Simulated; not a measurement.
This input was run:

```
crystal:
  lattice:
    - [1.9795167434, 1.1730211687, 6.4919101192]
    - [-1.9795167434, 1.1730211687, 6.4919101192]
    - [0.0, -2.3460423374, 6.4919101192]
  atoms:
    - { symbol: Li, position: [1.0, 0.0, 0.0] }
    - { symbol: "Y", position: [0.5, 0.5, 0.5] }
    - { symbol: Se, position: [0.253436501, 0.253436501, 0.2473266901] }
    - { symbol: Se, position: [0.746563499, 0.746563499, 0.7526733099] }
kpoints:
  mp_grid: { grid: [8, 8, 8] }
  band_path:
    path:
      - [0.0, 0.0, 0.0]
      - [0.5, 0.5, 0.5]
      - [0.8115674928, 0.1884325072, 0.5]
      - [0.5, -0.1884325072, 0.1884325072]
      - [0.5, 0.0, 0.0]
      - [0.3442162536, -0.3442162536, 0.0]
      - [0.6557837464, 0.0, 0.3442162536]
      - [0.5, 0.0, 0.5]
      - [0.0344216254, -0.0344216254, 0.0]
    npoints: 1
hamiltonian:
  xc: r2scan
scf:
  occupations: { method: fixed }
  n_extra_bands: 5
output:
  forces: true
  stress: true
  eigenvalues: true
```

What will the density of states look like?

There is a gap; over the k points computed it is 1.89 eV (indirect; the smallest direct gap is 3.01 eV). The upper group of valence states starts about 3.9 eV under the valence-band top (which lies at −0.9 eV on this axis), with a gap beneath it; it holds about 12 electrons a cell.

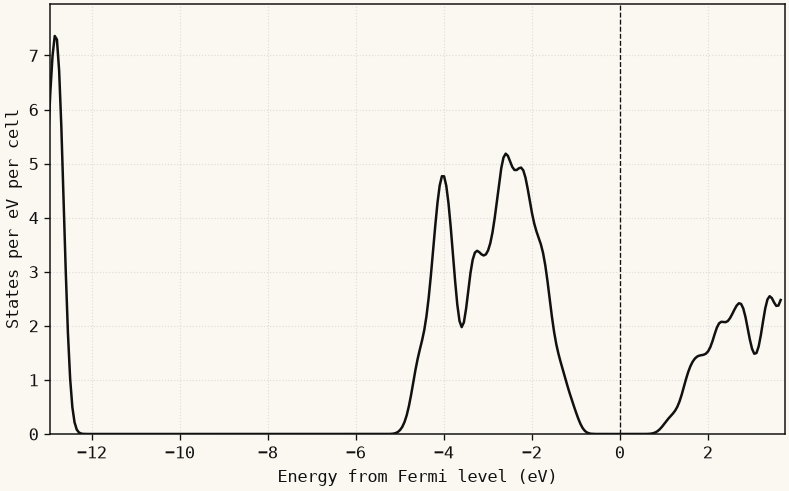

Density of states. Energies are counted from the Fermi level, put mid-gap where there is a gap. The curve is built from the levels of the k mesh with Gaussians 0.3 eV wide, which also blur the band edges.

Run time: the r2SCAN single point behind this (4 atoms in its input) took 16 s of wall time on 4 threads (processor not recorded). The program was a development build.
